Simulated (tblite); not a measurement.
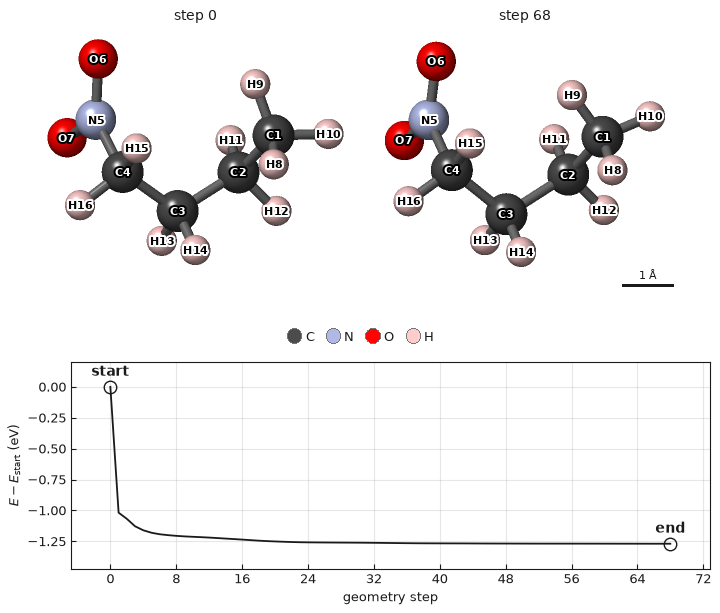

First and last geometry of a relaxation of C₄H₉NO₂, with the history of the run. Style: ball-and-stick. Shown at a tilt.

The calculation used tblite 0.8.0, GFN2-xTB geometry optimisation, gas phase. 

What do the curves and the structures tell?

It converged. Over 68 geometry steps the energy falls by 1.269 eV. The largest move after the best rigid fit is that of H9, 0.41 Å. By element the largest moves are H 0.41 Å, O 0.25 Å, N 0.12 Å, C 0.07 Å. Some distances before and after: N5–O7 1.390 → 1.207 Å, C1–H10 1.142 → 1.087 Å, N5–O6 1.261 → 1.207 Å, C2–C3 1.490 → 1.530 Å. Bond angles that change, for instance: C4–C3–H13 114.5° → 108.4°, C2–C1–H10 104.2° → 109.9°, H8–C1–H9 114.1° → 108.9°. The run took 0.29 s on 1 thread of Intel(R) Xeon(R) Platinum 8488C, on a shared host.
